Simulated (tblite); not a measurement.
C3H8Al (charge −2): polarizability calculation

System: C3H8Al, charge −2, multiplicity 2.
Method: IPEA1-xTB, U-SCC, ALPB solvent ch2cl2 (tblite 0.8.0).

The geometry is that of the parent species in another charge or spin state. The geometry comes from this level: GFN2-xTB.

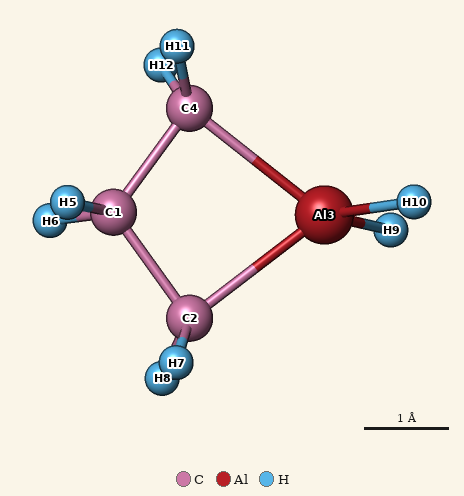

Fig. 1: The structure as given in the input (ball-and-stick view, seen on its broad side; atoms are numbered from 1 in the order of the input). Sticks mark near contacts. Bond lengths as drawn: Al–C 2.05 Å, Al–H 1.61 Å, C–C 1.56 Å and C–H 1.10 Å.

Input (run.py)
```python
import json
import numpy as np
from tblite.interface import Calculator
from tblite.library import ffi
from tblite.interface import symbols_to_numbers

symbols = list(map(str, np.loadtxt("input.xyz", skiprows=2, usecols=0, dtype=str, ndmin=1)))
numbers = np.array(symbols_to_numbers(symbols))
positions = np.loadtxt("input.xyz", skiprows=2, usecols=(1, 2, 3), ndmin=2) / 0.52917721

def dipole(field):
    calc = Calculator("IPEA1-xTB", numbers, positions, charge=-2, uhf=1)
    calc.set("verbosity", 0)
    calc.set("max-iter", 80)
    calc.set("accuracy", 0.01)
    calc.add("spin-polarization", 1.0)
    calc.add("alpb-solvation", "ch2cl2")
    calc.add("electric-field", ffi.new("double[3]", list(field)))
    return calc.singlepoint()

F = 0.0005  # field step, atomic units
res = dipole([0.0, 0.0, 0.0])
alpha = np.array([(dipole(F * v).get('dipole') - dipole(-F * v).get('dipole')) / (2 * F) for v in np.eye(3)])
print(f"E = {res.get('energy'):.8f} Eh")
print("polarizability tensor (bohr^3)")
for row in alpha:
    print("".join(f"{v:12.4f}" for v in row))
w = np.linalg.eigvalsh((alpha + alpha.T) / 2)
print("principal values", np.round(w, 3), " isotropic %.3f" % w.mean())
out = {k: np.asarray(res.get(k)).tolist() for k in ("energy", "gradient", "charges", "dipole", "orbital-energies", "orbital-occupations")}
out.update(symbols=symbols, positions=(positions * 0.529177210903).tolist(), alpha=alpha.tolist())
json.dump(out, open("results.json", "w"))
```

File input.xyz
```
12
start geometry
C     -0.890190     0.130730    -0.548780
C      0.386180     1.015970    -0.654780
Al     1.250560    -0.189980     0.760080
C     -0.626470    -0.976950     0.513110
H     -1.127980    -0.317550    -1.520970
H     -1.759200     0.737430    -0.266120
H      0.729160     1.043680    -1.701690
H      0.125790     2.062060    -0.424630
H      1.587070     0.482540     2.189150
H      2.498780    -1.101990     0.295350
H     -0.781810    -1.967960     0.055780
H     -1.391890    -0.917970     1.303500
```

Run as:
```bash
python run.py
```

The program's output
```
E = -13.49205267 Eh
polarizability tensor (bohr^3)
    226.2711     36.2619      2.8038
     36.2619    245.5479    -53.2673
      2.7968    -53.2706    205.6595
principal values [159.915 222.725 294.838]  isotropic 225.826
```

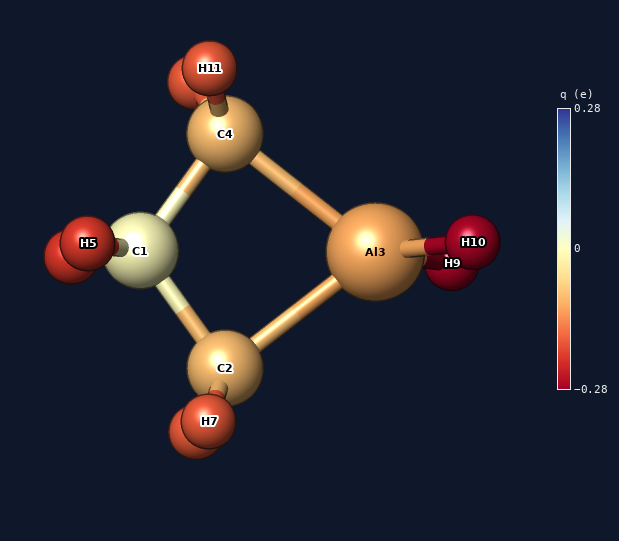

Fig. 2: Mulliken charges, as the colour of each atom (ball-and-stick view, seen on its broad side; atoms are numbered from 1 in the order of the input). By element: C −0.09 to 0.00, Al −0.11 and H −0.27 to −0.18 e.

Summary

```csv
quantity,value
outcome,converged
total energy,−13.492053 hartree
basis functions,40
largest force,0.846 eV/Å
hardware,"1 thread of Arm Neoverse V1, 24 GiB of memory available, shared host"
peak memory,0.11 GiB
```

Notes

Settings chosen away from the usual ones: max_iter; solvent; solvent_model; spinpol.

Cost: the tblite run behind this (12 atoms in its input) took 0.25 s on one thread of Arm Neoverse V1. The machine was shared with other jobs, which can slow a run.
